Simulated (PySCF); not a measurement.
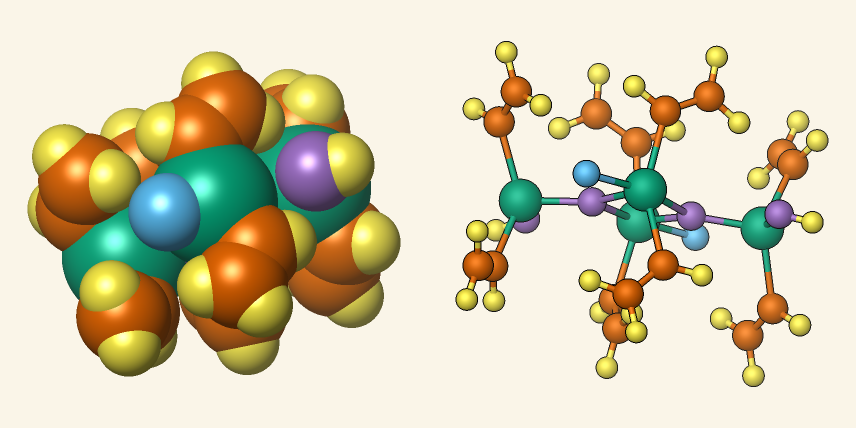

Two views of one molecule. Colours: tin teal, oxygen purple, fluorine blue, hydrogen yellow, carbon orange.

The geometry was computed by an optimisation with GFN2-xTB. No frequency run is at hand to confirm it as a minimum.

Description:

The molecule is C16H26F2O4Sn4. This geometry has C1 symmetry.

Run time: the TDDFT PBE0/def2-SVP run behind this (52 atoms in its input) took 18 min on 2 threads of Arm Neoverse N1, with a peak memory of 1.9 GiB. The host was shared with other jobs.
